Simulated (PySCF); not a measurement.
BH₃S: frequency calculation

- system: BH₃S
- method: RKS PBE0-D4/def2-TZVP, density fitting (PySCF 2.14.0)

The geometry comes from this level: PBE0-D4/def2-TZVP.

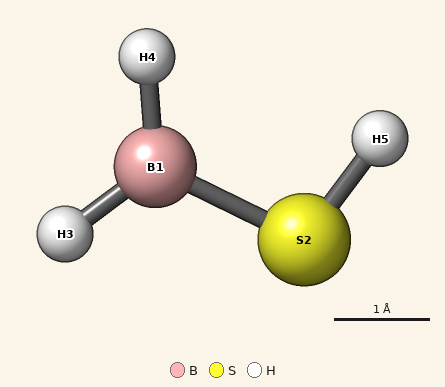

The structure as given in the input (ball-and-stick view, seen at a tilt; atoms are numbered from 1 in the order of the input).

Summary

- outcome: converged
- total energy: −11556.5528 eV
- hardware: 4 threads of Intel Xeon @ 2.50GHz, 180 GiB of memory available, shared host
- wall time: 41 s (CPU time 2.2 min)
- peak memory: 1.2 GiB

Input
```python
import json, numpy as np
from pyscf import gto, scf, dft, mp, cc
EV, BOHR = 27.211386245988, 0.529177210903
mol = gto.M(atom="""
B -0.433142 -0.303483 -1.176258
S 1.140335 0.088039 -0.479749
H -0.714965 -1.460945 -1.202854
H -1.157790 0.545296 -1.589868
H 1.109635 1.425205 -0.614901
""", basis="def2-tzvp", charge=0, spin=0, max_memory=8670, verbose=0)
def mean_field(mol, dm=None):
    mf = dft.RKS(mol, xc="pbe0").density_fit()
    mf.conv_tol = 1e-9; mf.grids.level = 4
    mf.kernel(dm0=dm)
    if not mf.converged: mf = mf.newton().run(mf.mo_coeff, mf.mo_occ)
    assert mf.converged
    return mf
def d4(mol):
    from pyscf.dispersion.dftd4 import DFTD4Dispersion
    real = gto.M(atom=[(mol.atom_pure_symbol(i), mol.atom_coord(i)) for i in range(5)], unit='B', charge=mol.charge, spin=None, basis='def2-svp', verbose=0)
    r = DFTD4Dispersion(real, xc="pbe0", atm=True).get_dispersion(grad=True); return r["energy"], r["gradient"]
def energy_and_gradient(mol, dm=None):
    mf = mean_field(mol, dm); e, g = d4(mol)
    return mf, (mf.e_tot + e) * EV, (mf.nuc_grad_method().kernel()[:5] + g) * EV / BOHR
out = {}
from pyscf.hessian import thermo
mf = mean_field(mol); n = mol.natm; h = mf.Hessian().kernel(); x0 = mol.atom_coords()
for i in range(n):
    for a in range(3):
        g = []
        for s in (1, -1):
            x = x0.copy(); x[i, a] += s * 0.005; g.append(d4(mol.set_geom_(x, unit='B', inplace=False))[1])
        h[i, :, a, :] += (g[0] - g[1]) / 0.01
for i in range(n): h[i, i] -= h[i].sum(0)  # translational sum rule: the analytic Hessian lacks the grid's response
w = thermo.harmonic_analysis(mol, h, imaginary_freq=False)['freq_wavenumber']; r = w[w > 0] * 1.239842e-4; T = [298.15, 498.15, 698.15, 898.15]
print("Vibrations: " + " ".join(f"{a:.2f}" for a in w) + f" cm⁻¹, zero-point energy {r.sum() / 2:.6f} eV")
A = [r.sum() / 2 + 8.617333e-5 * t * np.log(1 - np.exp(-r / 8.617333e-5 / t)).sum() for t in T]
out.update(energy=(mf.e_tot + d4(mol)[0]) * EV, converged=True, hessian=(h.transpose(0, 2, 1, 3).reshape(3 * n, -1) * EV / BOHR**2).round(5).tolist(), temperatures=T, free_energy=A)
out['s2'] = mf.spin_square()[0]; out['nelec'] = mol.nelec
print(f"Total energy {out['energy']:.6f} eV, <S^2> {out['s2']:.4f}")
json.dump(out, open("out.json", "w"), default=float)
```

Command:
```bash
OMP_NUM_THREADS=4 python run.py
```

Output
```
Vibrations: 661.08 667.12 830.76 943.30 965.79 1196.99 2611.56 2696.70 2719.72 cm⁻¹, zero-point energy 0.824063 eV
Total energy -11556.552781 eV, <S^2> 0.0000
```

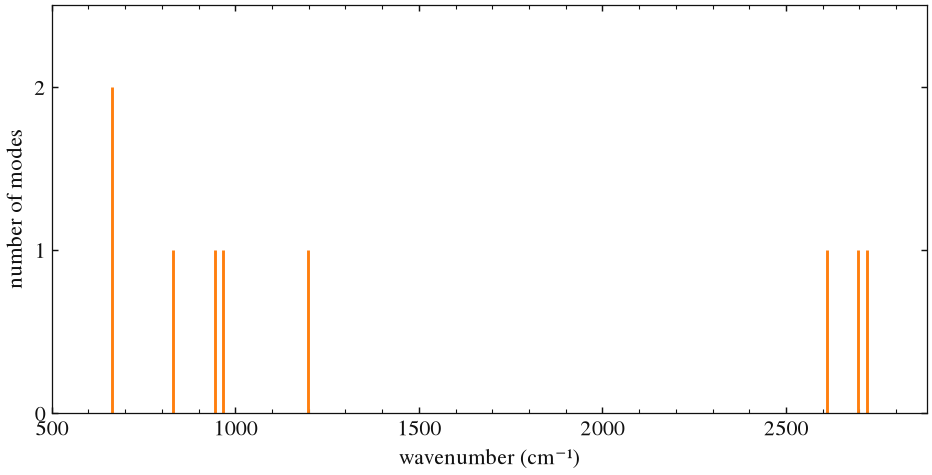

Harmonic vibrational wavenumbers from the force constants; neighbouring modes closer than 9 cm⁻¹ are counted in one stick. 9 modes from 661 to 2720 cm⁻¹, none imaginary.
